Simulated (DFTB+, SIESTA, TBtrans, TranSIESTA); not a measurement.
# Green-function transport: hexatrienedithiolate between two C chains (relaxed at zero bias, lead layers held), part 2 of 4

Which level of theory is enough for the transmission of hexatrienedithiolate between two C chains (relaxed at zero bias, lead layers held)? The current runs along the third cell vector; the first and last atoms are layers of the leads.

SIESTA 5.4.2, TranSIESTA 5.4.2, TBtrans 5.4.2, DFTB+ 25.1 with libNEGF and DFTB+ 25.1; PBE, numerical atomic orbitals (DZP), PseudoDojo norm-conserving files converted to PSML; other levels are named step by step (the session's first sound run).

So far. Step 2 (Relaxing the channel): The path lists 27 of the run's 28 geometries; the energy of the last one is missing from the table. From the first geometry to the last the energy changes by -2.23 eV. Step 3 (One principal layer of the lead): SIESTA lists orbital radii in bohr. The longest on the lead's atoms, 5.44 bohr, is 2.88 Å, so two such orbitals overlap up to 5.75 Å; the nearest atoms of layers two apart are 8.96 Å apart.

### 4. Self-consistent junction, 0 V

This step: PBE, numerical atomic orbitals (DZP), PseudoDojo norm-conserving files converted to PSML; open system by non-equilibrium Green functions (TranSIESTA 5.4.2).

System of this step: hexatrienedithiolate between two C chains as built, then relaxed. The cell holds 30 atoms: 22 C, 2 S and 6 H. Cell: a = 11.441 Å, b = 9.000 Å, c = 30.329 Å, α = 90.0°, β = 90.0°, γ = 90.0°. Regions: left electrode layer, 6 atoms (6 C); scattering region, 18 atoms (10 C, 2 S and 6 H); right electrode layer, 6 atoms (6 C). Vacuum lies along a and b. The structure's axis is c.

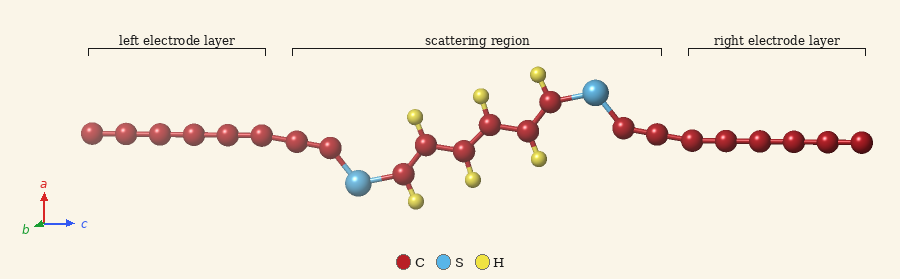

The cell of this step (carbon red, sulfur blue, hydrogen yellow).

Now the junction itself. A periodic cycle gives a start, then the density is found from Green functions with open boundaries, summed on a complex contour that starts below the deepest valence shell.

DEV.fdf

```
SystemLabel DEV
NumberOfAtoms 30
NumberOfSpecies 3
%block ChemicalSpeciesLabel
  1 6 C
  2 16 S
  3 1 H
%endblock ChemicalSpeciesLabel
LatticeConstant 1.0 Ang
%block LatticeVectors
  11.440659 0.000000 0.000000
  0.000000 9.000000 0.000000
  0.000000 0.000000 30.328982
%endblock LatticeVectors
AtomicCoordinatesFormat Ang
%block AtomicCoordinatesAndAtomicSpecies
  5.720330 4.500000 0.640000 1
  5.720330 4.500000 1.920000 1
  5.720330 4.500000 3.200000 1
  5.720330 4.500000 4.480000 1
  5.720330 4.500000 5.760000 1
  5.720330 4.500000 7.040000 1
  5.505617 4.499997 8.361740 1
  5.287273 4.500001 9.630567 1
  3.987007 4.499964 10.687401 2
  4.345828 4.499986 12.390623 1
  3.333933 4.499980 12.858427 3
  6.472364 4.499997 12.827268 3
  5.438940 4.499992 13.239169 1
  5.226907 4.499992 14.675556 1
  4.163986 4.499987 15.010256 3
  7.276676 4.499995 15.318724 3
  6.213776 4.499993 15.653425 1
  6.001703 4.499987 17.089820 1
  4.968312 4.499986 17.501708 3
  8.106716 4.499979 17.470569 3
  7.094860 4.499981 17.938316 1
  7.453695 4.499954 19.641579 2
  6.153341 4.499996 20.698405 1
  5.935063 4.499994 21.967256 1
  5.720330 4.500000 23.288982 1
  5.720330 4.500000 24.568982 1
  5.720330 4.500000 25.848982 1
  5.720330 4.500000 27.128982 1
  5.720330 4.500000 28.408982 1
  5.720330 4.500000 29.688982 1
%endblock AtomicCoordinatesAndAtomicSpecies
XC.Functional GGA
XC.Authors PBE
PAO.BasisSize DZP
PAO.EnergyShift 0.01 Ry
PAO.SplitNorm 0.15
Mesh.Cutoff 250 Ry
ElectronicTemperature 300 K
Spin non-polarized
MaxSCFIterations 200
SCF.MustConverge true
SCF.DM.Tolerance 0.002
SCF.H.Tolerance 0.03 eV
TS.SCF.DM.Tolerance 0.0001
TS.SCF.H.Tolerance 2.205e-04 Ry
SCF.Mixer.Method Pulay
SCF.Mixer.Weight 0.1
SCF.Mixer.History 10
WriteMullikenPop 1
%block kgrid.MonkhorstPack
  1 0 0 0.0
  0 1 0 0.0
  0 0 5 0.0
%endblock kgrid.MonkhorstPack
%block TS.Elecs
  Left
  Right
%endblock TS.Elecs
%block TS.Elec.Left
  HS ELEC.TSHS
  DM-init bulk
  chemical-potential Left
  semi-inf-direction -A3
  electrode-position 1
  bulk true
  Eta 0.0001 eV
  Out-of-core true
  tbt.Out-of-core false
%endblock TS.Elec.Left
%block TS.Elec.Right
  HS ELEC.TSHS
  DM-init bulk
  chemical-potential Right
  semi-inf-direction +A3
  electrode-position end -1
  bulk true
  Eta 0.0001 eV
  Out-of-core true
  tbt.Out-of-core false
%endblock TS.Elec.Right
%block TS.ChemPots
  Left
  Right
%endblock TS.ChemPots
%block TS.ChemPot.Left
  mu V/2
  contour.eq
    begin
      C-Left
      T-Left
    end
%endblock TS.ChemPot.Left
%block TS.Contour.C-Left
  part circle
  from -40.0 eV + V/2 to -10 kT + V/2
  points 25
  method g-legendre
%endblock TS.Contour.C-Left
%block TS.Contour.T-Left
  part tail
  from prev to inf
  points 10
  method g-fermi
%endblock TS.Contour.T-Left
%block TS.ChemPot.Right
  mu -V/2
  contour.eq
    begin
      C-Right
      T-Right
    end
%endblock TS.ChemPot.Right
%block TS.Contour.C-Right
  part circle
  from -40.0 eV - V/2 to -10 kT - V/2
  points 25
  method g-legendre
%endblock TS.Contour.C-Right
%block TS.Contour.T-Right
  part tail
  from prev to inf
  points 10
  method g-fermi
%endblock TS.Contour.T-Right
TS.Elecs.Neglect.Principal true
TS.Contours.Eq.Pole 2.5 eV
%block TS.Contours.nEq
  neq
%endblock TS.Contours.nEq
%block TS.Contour.nEq.neq
  part line
  from -|V|/2 - 5 kT to |V|/2 + 5 kT
  delta 0.02 eV
  method mid-rule
%endblock TS.Contour.nEq.neq
SaveElectrostaticPotential true
DM.UseSaveDM true
SolutionMethod transiesta
TS.Voltage 0 eV
TS.SCF.dQ.Converge false
TS.Contours.nEq.Eta 0.005 eV
```

Started as:

```
$ OMP_NUM_THREADS=1 mpirun -n 2 siesta DEV.fdf > dzp.scf0.out
```

The program printed:

```text
[set-up: chosen lines alone; mixer, timer, moment and ruler lines and repeats of a warning are left out throughout]
                           *  WELCOME TO SIESTA  *
reinit: Reading from file DEV.fdf
reinit: System Label: DEV
# WARNING: This information might be incomplete!
siesta: System type = chain
initatomlists: Number of atoms, orbitals, and projectors:     30   342   242
redata: Spin configuration                          = none
redata: Mesh Cutoff                                 =   250.0000 Ry
redata: Max. number of SCF Iter                     =      200
Total number of electrons:   106.000000
siesta: k-grid: Number of k-points = 3
ts: Voltage                                         =    0.0000 Volts
ts: Electronic temperature                          =  300.000000 K
ts: Solution method                                 =    BTD
ts:           >> Electrodes <<
ts: >> Left
ts:   Semi-infinite direction for electrode         = negative wrt. E3
ts:   Chemical shift                                =    0.000000 eV
ts:   Electronic temperature                        =  300.000000 K
ts:   Bulk H, S in electrode region                 =    T
ts: >> Right
ts:   Semi-infinite direction for electrode         = positive wrt. E3
ts:   Chemical shift                                =    0.000000 eV
ts:   Electronic temperature                        =  300.000000 K
ts:   Bulk H, S in electrode region                 =    T
ts:            >> Residual contour <<
ts:    Number of poles                              =   16
ts:          >> Equilibrium contour <<
 Left principal cell is perfect!
 Right principal cell is perfect!
Attempting to read DM, EDM from TSDE file... Failed...
Attempting to read DM from file... Failed...
transiesta: Initialization run using siesta
InitMesh: MESH = 120 x 90 x 300 = 3240000
InitMesh: Mesh cutoff (required, used) =   250.000   270.414 Ry
[...]
iscf     Eharris(eV)        E_KS(eV)     FreeEng(eV)     dDmax    Ef(eV) dHmax(eV)
   scf:    1    -4258.614569    -4256.297472    -4256.339042  1.940432 -5.652035 14.240858
   scf:    2    -4270.746777    -4267.010509    -4267.010820  0.252592 -5.812286  6.674866
   scf:    3    -4269.498911    -4268.319758    -4268.320121  0.030024 -5.657913  4.894695
   scf:    4    -4271.458372    -4270.472870    -4270.473541  0.087766 -5.072979  1.585622
   scf:    5    -4270.837464    -4270.709757    -4270.710652  0.034681 -4.748488  1.158582
   scf:    6    -4270.813876    -4270.783401    -4270.784555  0.015853 -4.622825  0.251769
   scf:    7    -4270.787865    -4270.789567    -4270.790837  0.004656 -4.601056  0.333118
   scf:    8    -4270.802010    -4270.797624    -4270.799055  0.004481 -4.595768  0.132739
   scf:    9    -4270.798126    -4270.798279    -4270.799881  0.002704 -4.594015  0.086571
   scf:   10    -4270.799093    -4270.798803    -4270.800390  0.001252 -4.602402  0.010048
SCF Convergence by DM+H criterion
max |DM_out - DM_in|         :     0.0012521658
max |H_out - H_in|      (eV) :     0.0100483848
SCF cycle converged after 10 iterations
[...]
*  WELCOME TO TRANSIESTA  *
[...]
transiesta: Initializing bulk DM in electrodes.
[...]
transiesta: Charge distribution, target =    106.00000
Total charge                  [Q]  :    105.75162
Device                        [D]  :     56.31526
Left                          [E1] :    22.36469
Left                 / device [C1] :     1.53583
Right                         [E2] :    22.36469
Right                / device [C2] :     1.53584
Other                         [O]  :      1.63531
Excess charge                [dQ]  : -2.48381E-01
ts-q:         D        E1        C1        E2        C2         dQ
ts-q:    78.345    22.365   -22.664    22.365   -23.164 -0.271E+02
[...]
iscf     Eharris(eV)        E_KS(eV)     FreeEng(eV)     dDmax    Ef(eV) dHmax(eV)
ts-scf:    1      993.846945    -3401.151717    -3401.151717 52.639760 -4.602402145.420501
ts-q:    70.341    22.365     1.636    22.365     1.643  0.140E+02
ts-scf:    2    -3004.373360    -5188.501666    -5188.501666 52.272212 -4.602402 94.138746
ts-q:    65.376    22.365     1.573    22.365     1.575  0.889E+01
ts-scf:    3    -5599.541609    -5402.046031    -5402.046031  4.358264 -4.602402 58.931001
ts-q:    61.468    22.365     1.545    22.365     1.548  0.492E+01
ts-scf:    4    -5547.391747    -5483.610933    -5483.610933  3.732041 -4.602402 35.452440
ts-q:    62.126    22.365     1.557    22.365     1.559  0.561E+01
ts-scf:    5    -5480.980430    -5484.146451    -5484.146451  0.532741 -4.602402 35.824831
ts-q:    60.008    22.365     1.483    22.365     1.484  0.334E+01
ts-scf:    6    -5520.663985    -5508.387098    -5508.387098  3.871687 -4.602402 19.042630
ts-q:    59.562    22.365     1.499    22.365     1.496  0.292E+01
[... further lines left out ...]
ts-q:    56.583    22.365     1.492    22.365     1.492 -0.678E-01
ts-scf:   37    -5501.518015    -5498.340217    -5498.340217  0.074881 -4.602402  0.242787
ts-q:    56.576    22.365     1.481    22.365     1.480 -0.987E-01
ts-scf:   38    -5497.553543    -5497.952822    -5497.952822  0.026342 -4.602402  0.075163
ts-q:    56.571    22.365     1.473    22.365     1.471 -0.121E+00
ts-scf:   39    -5497.365028    -5497.663049    -5497.663049  0.015936 -4.602402  0.064782
ts-q:    56.573    22.365     1.472    22.365     1.471 -0.120E+00
ts-scf:   40    -5497.701645    -5497.682192    -5497.682192  0.002914 -4.602402  0.051571
ts-q:    56.577    22.365     1.471    22.365     1.471 -0.117E+00
ts-scf:   41    -5497.783286    -5497.732348    -5497.732348  0.004429 -4.602402  0.033216
ts-q:    56.579    22.365     1.473    22.365     1.472 -0.111E+00
ts-scf:   42    -5497.905326    -5497.817979    -5497.817979  0.002581 -4.602402  0.005116
ts-q:    56.579    22.365     1.472    22.365     1.472 -0.111E+00
ts-scf:   43    -5497.805657    -5497.811866    -5497.811866  0.000350 -4.602402  0.001897
ts-q:    56.579    22.365     1.473    22.365     1.473 -0.111E+00
ts-scf:   44    -5497.809630    -5497.810740    -5497.810740  0.000534 -4.602402  0.001647
ts-q:    56.579    22.365     1.473    22.365     1.473 -0.111E+00
ts-scf:   45    -5497.807225    -5497.808990    -5497.808990  0.000207 -4.602402  0.000745
ts-q:    56.579    22.365     1.473    22.365     1.473 -0.111E+00
ts-scf:   46    -5497.805585    -5497.807289    -5497.807289  0.000324 -4.602402  0.000244
ts-q:    56.579    22.365     1.473    22.365     1.473 -0.111E+00
ts-scf:   47    -5497.806301    -5497.806791    -5497.806791  0.000211 -4.602402  0.000174
ts-q:    56.579    22.365     1.473    22.365     1.473 -0.111E+00
ts-scf:   48    -5497.806825    -5497.806805    -5497.806805  0.000061 -4.602402  0.000133
SCF Convergence by DM+H criterion
max |DM_out - DM_in|         :     0.0000605182
max |H_out - H_in|      (eV) :     0.0001327553
     Q(TS) - Q(dev)          :    -0.1113477331
SCF cycle converged after 48 iterations
[...]
siesta: E_KS(eV) =            -4269.9899
[...]
Max    2.886595    constrained
[...]
Max    2.886595    constrained
[...]
transiesta: Charge distribution, target =    106.00000
Total charge                  [Q]  :    105.88865
Device                        [D]  :     56.57854
Left                          [E1] :    22.36469
Left                 / device [C1] :     1.47273
Right                         [E2] :    22.36469
Right                / device [C2] :     1.47269
Other                         [O]  :      1.63531
Excess charge                [dQ]  : -1.11348E-01
[...]
siesta: Final energy (eV):
siesta:  Band Struct. =   -1364.121713
siesta:       Kinetic =    2702.980785
siesta:       Hartree =    6208.418205
siesta:         Edftu =       0.000000
siesta:       Eso     =       0.000000
siesta:    Ext. field =       0.000000
siesta:         Exch. =   -1362.103619
siesta:         Corr. =    -124.788865
siesta:     Bulk bias =       0.000000
siesta:   Exch.-corr. =   -1486.892484
siesta:  Ion-electron =  -14877.358789
siesta:       Ion-ion =    3182.862417
siesta:       Ekinion =       0.000000
siesta: D3 dispersion =       0.000000
siesta:         Total =   -4269.989865
ts:         E-dN  =       0.000000
ts:     Band Stru =    -768.731107
ts:       Kinetic =    1412.623292
ts:      Ion-elec =  -14814.818235
ts:         Total =   -5497.806805
siesta:         Fermi =      -4.602402
siesta: Atomic forces (eV/Ang):
siesta:      1    0.000209    0.000000    0.009927
siesta:      2    0.000952    0.000000    0.011045
siesta:      3    0.002991    0.000000   -0.015938
siesta:      4    0.013752    0.000000   -0.251200
siesta:      5    0.230145    0.000004    0.356685
siesta:      6    2.524427    0.000041    2.366135
siesta:      7   -2.886111   -0.000042   -0.545715
siesta:      8    0.047752   -0.000014    0.515322
siesta:      9    0.019509    0.000012   -0.169591
siesta:     10   -0.020053   -0.000017   -0.011398
siesta:     11   -0.022039   -0.000001    0.025586
siesta:     12   -0.019201   -0.000002    0.006054
siesta:     13   -0.007396    0.000010    0.047694
siesta:     14   -0.032218    0.000000   -0.035953
siesta:     15    0.001921    0.000005    0.009235
siesta:     16   -0.001328    0.000003   -0.009297
siesta:     17    0.031135   -0.000000    0.036271
siesta:     18    0.009469    0.000007   -0.048628
siesta:     19    0.018236    0.000001   -0.005606
siesta:     20    0.023576   -0.000002   -0.026648
siesta:     21    0.018184   -0.000013    0.013499
siesta:     22   -0.021126    0.000012    0.169794
siesta:     23   -0.046538   -0.000012   -0.515682
siesta:     24    2.886595   -0.000080    0.544741
siesta:     25   -2.524795    0.000072   -2.365945
siesta:     26   -0.230150    0.000007   -0.356605
siesta:     27   -0.013753    0.000000    0.251241
siesta:     28   -0.002991    0.000000    0.015941
siesta:     29   -0.000952    0.000000   -0.011040
siesta:     30   -0.000208    0.000000   -0.009922
siesta: ----------------------------------------
siesta:    Tot   -0.000004   -0.000009    0.000003
[...]
WARNING: BASIS_ENTHALPY and BASIS_HARRIS_ENTHALPY files are deprecated. They will be removed in future releases.
[...]
Mulliken Atomic Populations:
Atom #   charge [q] valence [e]  Species
     1     0.000022    3.999978  C
     2    -0.000044    4.000044  C
     3     0.000027    3.999973  C
     4     0.000094    3.999906  C
     5    -0.005408    4.005408  C
     6     0.086598    3.913402  C
     7    -0.089718    4.089718  C
     8    -0.115679    4.115679  C
     9     0.176607    5.823393  S
    10     0.202259    3.797741  C
    11    -0.194675    1.194675  H
    12    -0.216477    1.216477  H
    13     0.205962    3.794038  C
    14     0.219941    3.780059  C
    15    -0.213835    1.213835  H
    16    -0.213837    1.213837  H
    17     0.219948    3.780052  C
    18     0.205976    3.794024  C
    19    -0.216482    1.216482  H
    20    -0.194689    1.194689  H
    21     0.202278    3.797722  C
    22     0.176588    5.823412  S
    23    -0.115698    4.115698  C
    24    -0.089722    4.089722  C
    25     0.086612    3.913388  C
    26    -0.005400    4.005400  C
    27     0.000094    3.999906  C
    28     0.000027    3.999973  C
    29    -0.000044    4.000044  C
    30     0.000022    3.999978  C
--------------------
 Total     0.111348
[...]
dhscf: Vacuum level (max, mean) =   -0.069875   -0.352598 eV
[...]
Job completed
Job completed
```

It took 1.8 min on 2 MPI ranks of Intel Xeon Platinum 8488C (Sapphire Rapids), shared host; peak memory 0.86 GiB.

This step gave:

```
orbitals                         : 342
excess charge of the open region : -0.111 e
```

The open region is not held to a fixed charge; it ends 0.11 electron under neutrality, which is much: levels can be shifted.

### 5. Transmission at zero bias, case PBE, DZP

This step: PBE, numerical atomic orbitals (DZP), PseudoDojo norm-conserving files converted to PSML; open system by non-equilibrium Green functions (TBtrans 5.4.2).

With the Hamiltonian fixed, the transmission follows on an energy grid along the real axis; no further self-consistency is needed.

TBT.fdf

```
TS.Voltage 0 eV
%block TBT.k
  1 0 0 0.0
  0 1 0 0.0
  0 0 1 0.0
%endblock TBT.k
%block TBT.Contour.line
  from -2.0125 eV to 2.0125 eV
  delta 0.025 eV
  method mid-rule
%endblock TBT.Contour.line
TBT.T.Bulk true
TBT.DOS.Gf true
TBT.T.Eig 3
TBT.Elecs.Eta 0.0001 eV
TBT.DOS.A true
TBT.Current.Orb true
%include DEV.fdf
```

Started as:

```
$ OMP_NUM_THREADS=1 mpirun -n 2 tbtrans TBT.fdf > dzp.tbt0.out
```

The program printed:

```text
[set-up: chosen lines alone; mixer, timer, moment and ruler lines and repeats of a warning are left out throughout]
                           *  WELCOME TO TBtrans  *
reinit: Reading from file TBT.fdf
reinit: System Label: DEV
tbt: Number of transport k-points = 1
tbt: Electronic temperature (reference)             =  300.0000 K
tbt: No applied bias
tbt:           >> Electrodes <<
tbt: >> Left
tbt:   Chemical shift                               =    0.000000 eV
tbt:   Electronic temperature                       =  300.000000 K
tbt:   Electrode self-energy imaginary Eta          =  0.1000E-03 eV
tbt: >> Right
tbt:   Chemical shift                               =    0.000000 eV
tbt:   Electronic temperature                       =  300.000000 K
tbt:   Electrode self-energy imaginary Eta          =  0.1000E-03 eV
ts:              >> TBtrans contour <<
 Left principal cell is perfect!
 Right principal cell is perfect!
Region (18): [A]-device
  [ 7 -- 24 ]
  [ 1 -- 6 ]
  [ 25 -- 30 ]
Region (4): [TRI] device region
tbt: [memory] sum of electrode and sparse: 1.985 MB
tbt: Estimated file size of DEV.TBT.nc: 13.676 MB
[...]
Currents (ensure entire Fermi function window):
Left -> Right, V [V] / I [A]:  0.00000     V /  0.00000     A
Left -> Right, V [V] / P [W]:  0.00000     V /  0.00000     W
```

It took 5.6 s on 2 MPI ranks; peak memory 0.19 GiB.

Numbers from this step:

```yaml
transmission_at_the_fermi_level: 0.2567
open_channels_of_the_lead: 2.000
conductance: 0.2580 G₀
thermopower: 10.46 μV/K
```

One spin. The transmission by energy, zero at the Fermi level:

| energy (eV) | transmission |
| --- | --- |
| -2.0000 | 0.798 |
| -1.7500 | 0.720 |
| -1.5000 | 0.714 |
| -1.2500 | 0.802 |
| -1.0000 | 0.959 |
| -0.8750 | 1.00 |
| -0.7500 | 0.956 |
| -0.5000 | 0.658 |
| -0.2500 | 0.394 |
| 0.0000 | 0.257 |
| 0.2500 | 0.195 |
| 0.5000 | 0.175 |
| 0.7500 | 0.186 |
| 1.0000 | 0.238 |
| 1.2500 | 0.375 |
| 1.5000 | 0.702 |
| 1.7500 | 0.997 |
| 2.0000 | 0.639 |

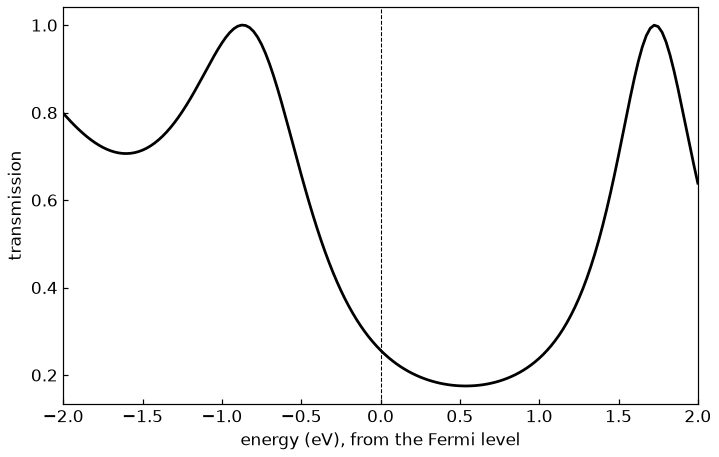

Transmission against energy.

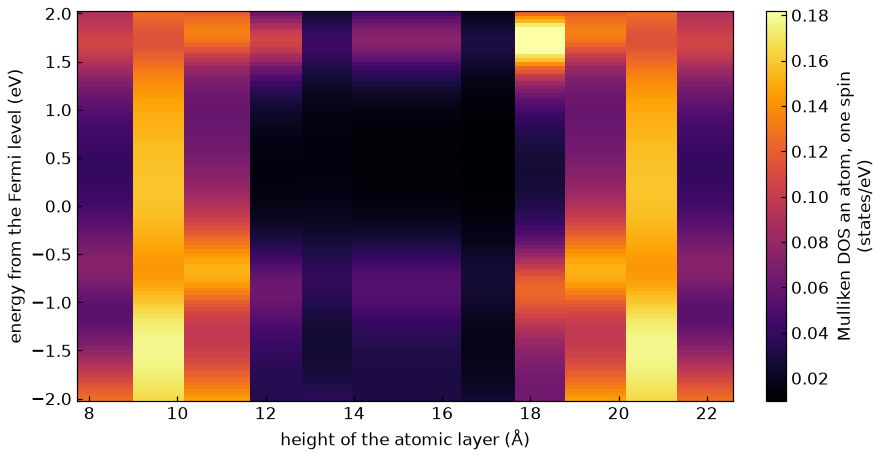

Mulliken DOS an atom, one spin over height of the atomic layer and energy from the Fermi level.

One spin. The open channels of the lead stays at 2.00 for energy from -2 to 2 eV.

One spin; device region. The density of states, device by energy, zero at the Fermi level; read off at these points:

| energy (eV) | density of states, device (states/eV) |
| --- | --- |
| -2.00 | 1.27 |
| -1.80 | 1.18 |
| -1.60 | 1.11 |
| -1.40 | 1.09 |
| -1.20 | 1.13 |
| -1.00 | 1.24 |
| -0.80 | 1.33 |
| -0.78 | 1.33 |
| -0.60 | 1.25 |
| -0.40 | 1.06 |
| -0.20 | 0.895 |
| 0.00 | 0.788 |
| 0.20 | 0.725 |
| 0.40 | 0.692 |
| 0.60 | 0.685 |
| 0.80 | 0.702 |
| 1.00 | 0.754 |
| 1.20 | 0.866 |
| 1.40 | 1.09 |
| 1.60 | 1.46 |
| 1.72 | 1.59 |
| 1.80 | 1.55 |
| 2.00 | 1.21 |

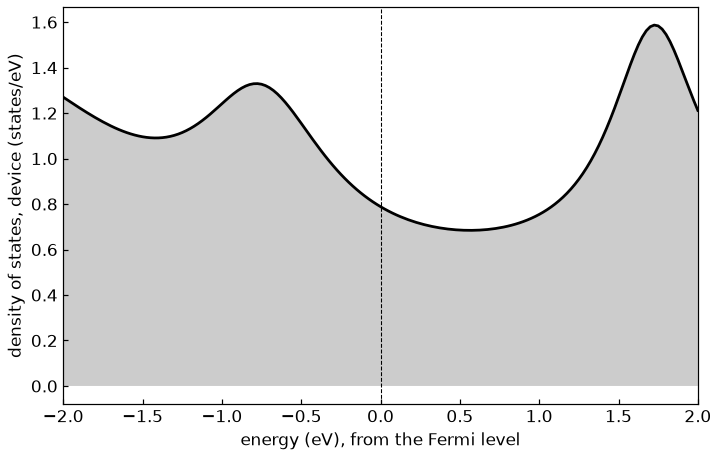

Density of states, device, plotted against energy.

The eigenchannel transmission, channel 1 by energy, zero at the Fermi level:

| energy (eV) | eigenchannel transmission, channel 1 |
| --- | --- |
| -2.000 | 0.798 |
| -1.800 | 0.731 |
| -1.600 | 0.706 |
| -1.400 | 0.737 |
| -1.200 | 0.831 |
| -1.000 | 0.959 |
| -0.800 | 0.985 |
| -0.600 | 0.792 |
| -0.400 | 0.535 |
| -0.200 | 0.357 |
| 0.000 | 0.257 |
| 0.200 | 0.204 |
| 0.400 | 0.179 |
| 0.600 | 0.176 |
| 0.800 | 0.193 |
| 1.000 | 0.238 |
| 1.200 | 0.336 |
| 1.400 | 0.541 |
| 1.600 | 0.879 |
| 1.800 | 0.961 |
| 2.000 | 0.639 |

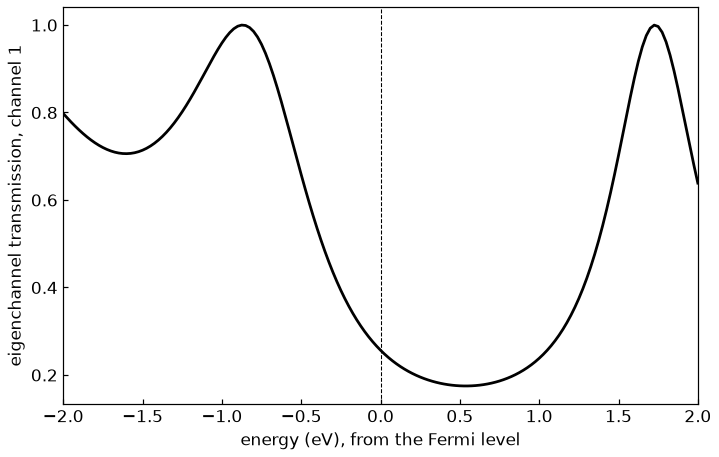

Eigenchannel transmission, channel 1 against energy.

The conductance is 0.258 G0. At the Fermi level one eigenchannel carries it, with T = 0.26. The thermopower is positive, since T(E) falls through the Fermi level. By hand: With G0 = 2e²/h = 77.48 µS, G = 0.258 × 77.48 µS = 20.0 µS, a resistance of 50.0 kΩ. Mott's formula S = −(π²k²T/3e) d ln T/dE has the factor 7.33 µV/K × eV at 300 K; T(−0.05 eV) = 0.2764 and T(+0.05 eV) = 0.2399 give a slope of -1.41 per eV and S ≈ 10.4 µV/K, against 10.5 from the full integral. The shot noise follows from the channels: F = ΣT(1 − T)/ΣT = 0.191 / 0.257 = 0.74.

(Part 2 of 4 ends here.)

[Logs are printed without paths, hosts, clocks, repeated set-up lines and the standing remarks that a program may print on its own settings, such as how far it seeks lower states.]

[Hosts, paths, dates, database ids (printed as entryN), source tags and the programs' standing remarks are cut or masked in the printed files.]

[The hand estimate by Mott's formula is printed only where it lies within 25 % of the full integral.]
